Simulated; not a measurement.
# Geometry relaxation of Ge

- system: Ge (P6₃/mmc, 2 atoms in the cell)
- method: DFT, PBE, plane waves, PAW, no spin polarisation

The structure was built on a prototype by a generator; it need not be a known phase. Figures and captions count atoms from 1; the log counts them from 0 in places.

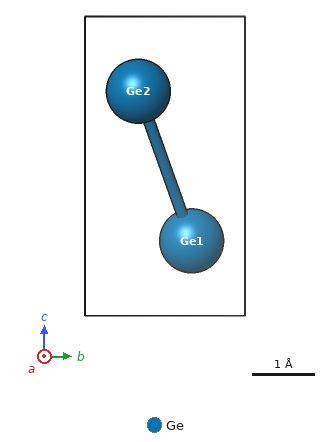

The input geometry (ball-and-stick view of the cell of the calculation, along the a axis; atoms are numbered from 1 in the order of the input). An atom can appear more than once, as a periodic image.

## Input
```yaml
crystal:
  lattice:
    - [3.00316585, 0.0, 0.0]
    - [-1.501582925, 2.6008179178, 0.0]
    - [0.0, 0.0, 4.8651286769]
  atoms:
    - { symbol: Ge, position: [0.3333333333, 0.6666666667, 0.25] }
    - { symbol: Ge, position: [0.6666666667, 0.3333333333, 0.75] }
kpoints:
  mp_grid: { grid: [17, 17, 9] }
scf:
  occupations: { method: methfessel_paxton, width: 0.01 }
  initial_density: { chi_scale: 0.1 }
hamiltonian:
  xc: pbe
  pseudopotentials: { kind: paw, source: dft }
output:
  forces: true
  stress: true
relax:
  f_tol: 0.005
  max_steps: 40
  cell: {}
```

Hardware: 2 threads of Arm Neoverse V1, 24 GiB of memory available, shared host.

Run as:
```bash
dft run input.yaml --threads 2 --pin off --max-ram 4096MiB --backend cpu --events-out ev --progress --plain --runs-dir out
```

## Log
```
Engine: dft, aarch64-unknown-linux-gnu
Pseudopotentials: kind: paw
Pseudopotential: Ge, paw, valence charge 14, recommended cutoff 820 eV (normal), Ge.paw
Functional definition: PBE
  parameter kappa = 0.804
  parameter beta = 0.06672455060314922
  exchange = pbe_x(kappa = kappa, mu = beta*pi^2/3)
  correlation = pbe_c(beta = beta)
Crystal: 2 atoms, lattice volume = 38.000 Å³
Basis set: ecut = 820 eV, 1985 PW (Γ), exchange–correlation on 60×60×96 points (8 copies of the dense FFT grid, shifted against one another)
Bands: 18, of which v1, the nominal top of the filled ones, is band 14 counted from 1 (13 counted from 0)
Symmetry: 24 space group operations
Space group: P63/mmc (ITA 194), of the structure as read, at distance tolerance 3.4e-5 Å
k-points: 165 of 2601
Non-local potential: Ge, projectors of the file, l = 0: 2, l = 1: 2, l = 2: 2, l = 3: 2
PAW form: soft (Blöchl's): semilocal exchange-correlation on the pseudo side does not see the compensation charge
PAW one-centre angular grid: Ge, 590 points (default); XC on 64 Gauss nodes
Initial density: superposition of atomic densities (chi_scale 0.1, normalization cell)
Initial wavefunctions: pseudopotential atomic-orbital guess
Functional: x = pbe(κ = 0.804, μ = 0.2195149727645171), c = pbe(β = 0.06672455060314922)
SCF iter   1: F=—  HF=-8597.774740 eV  |F-HF|=—  |Δ(HF+E_count)|=         —  Δρ=1.23e-2  dr2=6.49e-2  ethr=3.10e-3  ⟨swp⟩=5.6  Hψ=15122  notcnv=0
preconditioner: auto → none  [insulator: Δε(μ)=0.021 eV  Ē_g=22.753 eV  σ=0.010 eV  W_gap=1.05  n_scr=10 (ndim 8)  ℏωp=31.9 eV  f_vac=0.000  D(μ)=0.24/eV (n_scr^D=0)  ε∞_Penn≈3.0]
SCF iter   2: F=—  HF=-8597.749108 eV  |F-HF|=—  |Δ(HF+E_count)|=   2.56e-2  S|Δr|=    0.00e0  Δρ=4.86e-3  dr2=7.78e-3  ethr=2.32e-4  ⟨swp⟩=3.2  Hψ=7972  notcnv=0  defer=65
SCF iter   3: F=—  HF=-8597.746336 eV  |F-HF|=—  |Δ(HF+E_count)|=   2.77e-3  S|Δr|=    0.00e0  Δρ=1.10e-3  dr2=4.51e-4  ethr=2.78e-5  ⟨swp⟩=3.3  Hψ=5868  notcnv=0  defer=65
SCF iter   4: F=—  HF=-8597.746222 eV  |F-HF|=—  |Δ(HF+E_count)|=   1.15e-4  S|Δr|=    0.00e0  Δρ=1.53e-4  dr2=3.68e-6  ethr=1.61e-6  ⟨swp⟩=2.6  Hψ=6637  notcnv=0  defer=65
SCF iter   5: F=—  HF=-8597.746228 eV  |F-HF|=—  |Δ(HF+E_count)|=   6.55e-6  S|Δr|=    0.00e0  Δρ=2.10e-5  dr2=5.93e-8  ethr=3.57e-10  ⟨swp⟩=5.5  Hψ=19152  notcnv=0
SCF iter   6: F=-8597.746228 eV  HF=-8597.746228 eV  |F-HF|=4.22e-9  |Δ(HF+E_count)|=   8.25e-8  S|Δr|=    0.00e0  Δρ=3.19e-6  dr2=2.13e-9  ethr=2.12e-10  ⟨swp⟩=5.8  Hψ=13104  notcnv=0
SCF 1 converged in 6 iterations: F = -8597.746228 eV  dr2 = 2.13e-9
  greatest PAW one-centre occupation: 0.987 electrons in one spin orbital (limit 2), on the Ge atom at site 1 (counted from 0), in its partial waves of l = 2
relax step   1: F+E_penalty+E_count = -8597.74622804 eV  Δ(F+E_penalty+E_count) = +0.000e0 eV  max|allowed force component| = 1.018e-16 eV/Å  Δτ_max = 0.0000 Å  P = +1.024 GPa  Ω = 38.000 Å³  (6 SCF iters, dr2 threshold 1.00e-7 eV, accepted)
Crystal: 2 atoms, lattice volume = 38.820 Å³
Basis set: ecut = 820 eV, 2057 PW (Γ), exchange–correlation on 60×60×96 points (8 copies of the dense FFT grid, shifted against one another)
Initial density: handed on by an earlier stage of this run
Initial wavefunctions: those handed on with the density
iter 1 solved again at ethr=2.02e-7 eV; its pass at ethr=3.10e-3 eV (dr2=5.66e-5 eV) is discarded
SCF iter   1: F=—  HF=-8597.749673 eV  |F-HF|=—  |Δ(HF+E_count)|=         —  Δρ=4.73e-4  dr2=9.55e-5  ethr=2.02e-7  ⟨swp⟩=4.2  Hψ=28080  notcnv=0
preconditioner: auto → none  [insulator: Δε(μ)=0.057 eV  Ē_g=22.941 eV  σ=0.010 eV  W_gap=0.55  n_scr=10 (ndim 8)  ℏωp=31.5 eV  f_vac=0.000  D(μ)=1.96/eV (n_scr^D=22)  ε∞_Penn≈2.9]
SCF iter   2: F=—  HF=-8597.749643 eV  |F-HF|=—  |Δ(HF+E_count)|=   3.06e-5  S|Δr|=    0.00e0  Δρ=1.75e-4  dr2=1.21e-5  ethr=2.02e-7  ⟨swp⟩=2.9  Hψ=5400  notcnv=0
SCF iter   3: F=—  HF=-8597.749639 eV  |F-HF|=—  |Δ(HF+E_count)|=   3.67e-6  S|Δr|=    0.00e0  Δρ=5.17e-5  dr2=6.82e-7  ethr=4.31e-8  ⟨swp⟩=2.9  Hψ=5557  notcnv=0
SCF iter   4: F=-8597.749639 eV  HF=-8597.749639 eV  |F-HF|=9.03e-9  |Δ(HF+E_count)|=   2.50e-7  S|Δr|=    0.00e0  Δρ=1.03e-5  dr2=2.48e-8  ethr=7.14e-10  ⟨swp⟩=6.4  Hψ=13646  notcnv=0
SCF 2 converged in 4 iterations: F = -8597.749639 eV  dr2 = 2.48e-8
relax step   2: F+E_penalty+E_count = -8597.74963870 eV  Δ(F+E_penalty+E_count) = -3.411e-3 eV  max|allowed force component| = 7.401e-17 eV/Å  Δτ_max = 0.0000 Å  P = -0.385 GPa  Ω = 38.820 Å³  energy of the carried Pulay correction = -8.593e-6 eV  (4 SCF iters, dr2 threshold 2.00e-7 eV, accepted)
Crystal: 2 atoms, lattice volume = 38.602 Å³
Basis set: ecut = 820 eV, 2033 PW (Γ), exchange–correlation on 60×60×96 points (8 copies of the dense FFT grid, shifted against one another)
iter 1 solved again at ethr=2.41e-8 eV; its pass at ethr=3.10e-3 eV (dr2=6.76e-6 eV) is discarded
SCF iter   1: F=—  HF=-8597.749913 eV  |F-HF|=—  |Δ(HF+E_count)|=         —  Δρ=7.93e-5  dr2=2.12e-6  ethr=2.41e-8  ⟨swp⟩=4.0  Hψ=23444  notcnv=0
preconditioner: auto → none  [insulator: Δε(μ)=0.044 eV  Ē_g=22.956 eV  σ=0.010 eV  W_gap=0.54  n_scr=10 (ndim 8)  ℏωp=31.6 eV  f_vac=0.000  D(μ)=1.52/eV (n_scr^D=10)  ε∞_Penn≈2.9]
SCF iter   2: F=—  HF=-8597.749912 eV  |F-HF|=—  |Δ(HF+E_count)|=   8.60e-7  S|Δr|=    0.00e0  Δρ=2.84e-5  dr2=2.53e-7  ethr=7.58e-9  ⟨swp⟩=2.2  Hψ=5280  notcnv=0
SCF iter   3: F=-8597.749912 eV  HF=-8597.749912 eV  |F-HF|=1.68e-8  |Δ(HF+E_count)|=   9.75e-8  S|Δr|=    0.00e0  Δρ=1.06e-5  dr2=3.03e-8  ethr=7.14e-10  ⟨swp⟩=5.4  Hψ=12951  notcnv=0
SCF 3 converged in 3 iterations: F = -8597.749912 eV  dr2 = 3.03e-8
relax step   3: F+E_penalty+E_count = -8597.74991165 eV  Δ(F+E_penalty+E_count) = -2.729e-4 eV  max|allowed force component| = 1.943e-16 eV/Å  Δτ_max = 0.0000 Å  P = -0.004 GPa  Ω = 38.602 Å³  energy of the carried Pulay correction = -6.345e-6 eV  (3 SCF iters, dr2 threshold 2.00e-7 eV, accepted)
Initial wavefunctions: pseudopotential atomic-orbital guess (no wavefunctions were taken with the density)
iter 1 solved again at ethr=4.30e-9 eV; its pass at ethr=3.10e-3 eV (dr2=1.21e-6 eV) is discarded
SCF iter   1: F=—  HF=-8597.749906 eV  |F-HF|=—  |Δ(HF+E_count)|=         —  Δρ=6.13e-5  dr2=4.60e-8  ethr=4.30e-9  ⟨swp⟩=6.8  Hψ=32354  notcnv=0
preconditioner: auto → none  [insulator: Δε(μ)=0.044 eV  Ē_g=22.958 eV  σ=0.010 eV  W_gap=0.54  n_scr=10 (ndim 8)  ℏωp=31.6 eV  f_vac=0.000  D(μ)=1.52/eV (n_scr^D=10)  ε∞_Penn≈2.9]
SCF iter   2: F=—  HF=-8597.749914 eV  |F-HF|=—  |Δ(HF+E_count)|=   8.41e-6  S|Δr|=    0.00e0  Δρ=3.04e-5  dr2=7.20e-9  ethr=1.64e-10  ⟨swp⟩=2.4  Hψ=5342  notcnv=0
SCF iter   3: F=—  HF=-8597.749917 eV  |F-HF|=—  |Δ(HF+E_count)|=   2.65e-6  S|Δr|=    0.00e0  Δρ=8.29e-6  dr2=9.95e-10  ethr=2.57e-11  ⟨swp⟩=2.4  Hψ=5678  notcnv=0
SCF iter   4: F=-8597.749917 eV  HF=-8597.749917 eV  |F-HF|=1.46e-11  |Δ(HF+E_count)|=   2.06e-7  S|Δr|=    0.00e0  Δρ=1.19e-7  dr2=2.35e-12  ethr=1.00e-12  ⟨swp⟩=7.1  Hψ=21292  notcnv=0
SCF 4 converged in 4 iterations: F = -8597.749917 eV  dr2 = 2.35e-12
relax step   4: F+E_penalty+E_count = -8597.74991707 eV  Δ(F+E_penalty+E_count) = -5.413e-6 eV  max|allowed force component| = 2.313e-16 eV/Å  Δτ_max = 0.0000 Å  P = -0.004 GPa  Ω = 38.602 Å³  stress off target by 4.93e-3 GPa  SCF on the basis re-selected at this cell (its energy is not comparable with the rows above)  (4 SCF iters)
```

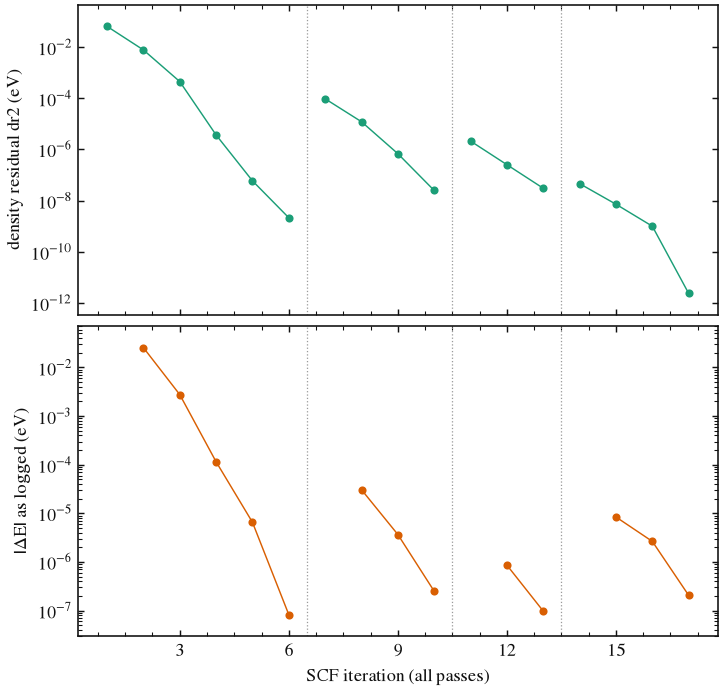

Convergence of the self-consistent field: density residual dr2 and size of the energy change against the SCF iteration. The dotted lines part the SCF passes of the relaxation: geometry steps, rejected trials and re-solves on a re-selected basis. The passes take 6, 4, 3 and 4 iterations.

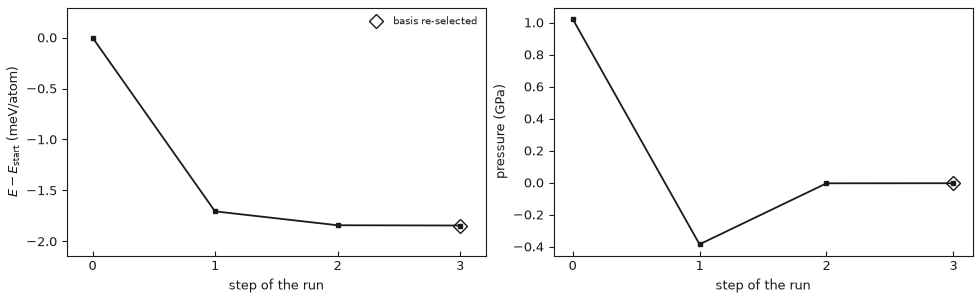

Progress of the relaxation, step by step (the first geometry is step 0 here and step 1 in the log).

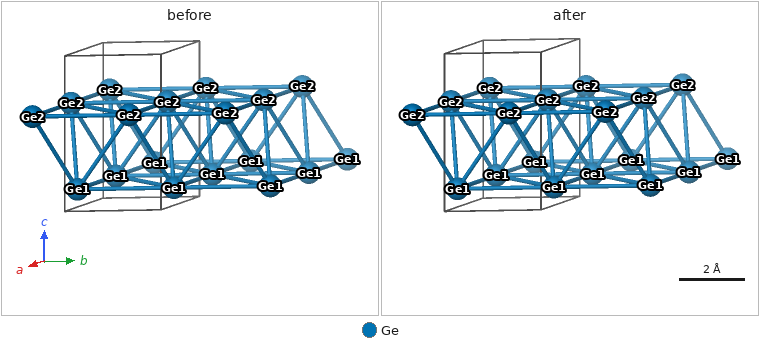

Before (left) and after (right) the relaxation, at one scale (ball-and-stick view of the cell of the calculation, repeated 3 × 3 × 1, seen slightly off an axis). The atoms keep their places relative to the cell (all moves are under 0.005 Å). Cell: a = b 3.003 → 3.005 Å (+0.1 %), c 4.865 → 4.936 Å (+1.5 %). Volume +1.6 %. Distances before and after: Ge1–Ge2 2.987 → 3.017 Å. The space group stays P6_3/mmc (No. 194). The energy falls by 1.8 meV per atom in 2 geometry steps. All forces vanish by symmetry, so only the cell relaxes. The pressure goes from 1.02 to 0.00 GPa. A last SCF at the same geometry on a re-selected plane-wave basis shifts the energy by next to nothing (0.0 meV per atom). (Atoms are counted from 1 in the order of the input.)

```
basis re-selected at this cell: Δ(F+E_penalty+E_count) = -5.413e-6 eV, ΔP = +0.001 GPa vs the last step (what re-selecting the basis moved, of the pressure what is left beyond the Pulay correction that the steps carried, after the strain that the cell walked since its last selection, with what the two solves' SCF thresholds leave and, on support functions, any second-order correction that the steps lacked; it is no measure of the basis error at this ecutwfc). This SCF's stress stands 4.93e-3 GPa from its target on what of the cell is left free (relax.cell.stress_tol is 5.00e-2 GPa) and its largest allowed force component is 2.31e-16 eV/Å (relax.f_tol is 5.00e-3 eV/Å): within both
SCF converged after 4 iterations
Stability not checked: this state was not tested for a lower state beside it, because cold or Methfessel-Paxton smearing, or corrected tetrahedra, fill the levels in a way that the test cannot read (fill_not_monotonic; see scf.lower_state_search)
Free energy (F): -8597.749917 eV
Harris-Foulkes:  -8597.749917 eV  (|F-HF|=1.46e-11)
Internal energy: -8597.749893 eV  (E = F + TS)
E sigma→0 (E₀):  -8597.749911 eV
Entropy (-TS):   -0.000024 eV (-0.012 meV/atom)
Fermi energy:    12.364778 eV
--- Per-component energies (eV) ---
  E_band       = -190.558198
  E_kinetic    = 887.814769
  E_local      = -1769.803621  (includes V_loc(G=0)·N_el)
  E_nonlocal   = -2402.999975
  E_hartree    = 1099.361798
  E_xc         = -363.630722
  E_vxc        = -240.940002  (∫ρ·V_xc dr)
  E_paw        = -3009.683390  (= ΣΔE_a)
  E_vpaw       = 1136.647310  (= ΣTr[D̂ρ^β])
  E_aug_tail   = -0.000267  (compensation charges beyond the density's cutoff)
  E_ewald      = -3038.808486
  E_smearing   = -0.000024  (= −TS)
  E_closure    = 0.000000  (closes the sum)
  Σ components = -8597.749917   (vs F -8597.749917, Δ=0.00e0)
--- Forces (eV/Å), atoms counted from 1 ---
  atom   1  Ge    -0.00000000    -0.00000000     0.00000000
  atom   2  Ge     0.00000000     0.00000000    -0.00000000
  max |Σ_I F_I| component: 1.85e-17 eV/Å
--- Stress (GPa, compression-positive) ---
       -0.004930       0.000000       0.000000
        0.000000      -0.004930      -0.000000
        0.000000      -0.000000      -0.000993
  P = ⅓ Tr σ = -0.0036 GPa (-0.036 kbar)
--- Relaxed structure (3 steps of the walk, 3 accepted, 1 SCFs on fresh bases) ---
  F+E_penalty+E_count = -8597.74991707 eV   max|allowed force component| = 2.313e-16 eV/Å   (the final SCF, on the basis selected at the relaxed cell)
  cell:  # Å, volume = 38.6019 Å³
    - [3.0051457135185573, 0.0, 0.0]
    - [-1.5025728567592787, 2.602532529980983, 0.0]
    - [0.0, 0.0, 4.935673927435833]
  atoms:
    - { symbol: Ge, position: [0.33333333333333326, 0.6666666666666665, 0.25] }
    - { symbol: Ge, position: [0.6666666666666665, 0.33333333333333326, 0.7500000000000001] }
```

## Trajectory as extended XYZ (Å, eV, eV/Å), 4 frames, from step=1 to step=4
```
2
Lattice="3.0032 0.0000 0.0000 -1.5016 2.6008 0.0000 0.0000 0.0000 4.8651" Properties=species:S:1:pos:R:3:forces:R:3 step=1 energy=-8597.74623 pressure_GPa=1.02
Ge    0.0000    1.7339    1.2163    0.0000   0.0000   0.0000
Ge    1.5016    0.8669    3.6488    0.0000   0.0000   0.0000
2
Lattice="3.0108 0.0000 0.0000 -1.5054 2.6075 0.0000 0.0000 0.0000 4.9448" Properties=species:S:1:pos:R:3:forces:R:3 step=2 energy=-8597.74964 pressure_GPa=-0.39
Ge    0.0000    1.7383    1.2362    0.0000   0.0000   0.0000
Ge    1.5054    0.8692    3.7086    0.0000   0.0000   0.0000
2
Lattice="3.0051 0.0000 0.0000 -1.5026 2.6025 0.0000 0.0000 0.0000 4.9357" Properties=species:S:1:pos:R:3:forces:R:3 step=3 energy=-8597.74991 pressure_GPa=-0.00
Ge    0.0000    1.7350    1.2339    0.0000   0.0000   0.0000
Ge    1.5026    0.8675    3.7018    0.0000   0.0000   0.0000
2
Lattice="3.0051 0.0000 0.0000 -1.5026 2.6025 0.0000 0.0000 0.0000 4.9357" Properties=species:S:1:pos:R:3:forces:R:3 step=4 energy=-8597.74992 pressure_GPa=-0.00
Ge    0.0000    1.7350    1.2339    0.0000   0.0000   0.0000
Ge    1.5026    0.8675    3.7018    0.0000   0.0000   0.0000
```

## Key numbers

| quantity | value |
| --- | --- |
| outcome | converged |
| space group (tolerance 0.01 Å) | P6₃/mmc (194) |
| electrons treated | 28 |
| free energy | −8597.7499 eV |
| Fermi energy | 12.365 eV |
| pressure | 0.00 GPa |
| final volume | 38.60 Å³ |
| largest force (length of the vector) at the end | under 0.001 eV/Å |
| final cell | a = 3.005 Å, b = 3.005 Å, c = 4.936 Å, α = 90.00°, β = 90.00°, γ = 120.00° |
| wall time | 32 s (CPU time 63 s) |
| peak memory | 0.51 GiB |

## Notes

Settings chosen away from the usual ones: scf.initial_density.chi_scale = 0.1, hamiltonian.pseudopotentials = {"kind": "paw", "source": "dft"}, scf.occupations.method = "methfessel_paxton", scf.occupations.width = 0.01.
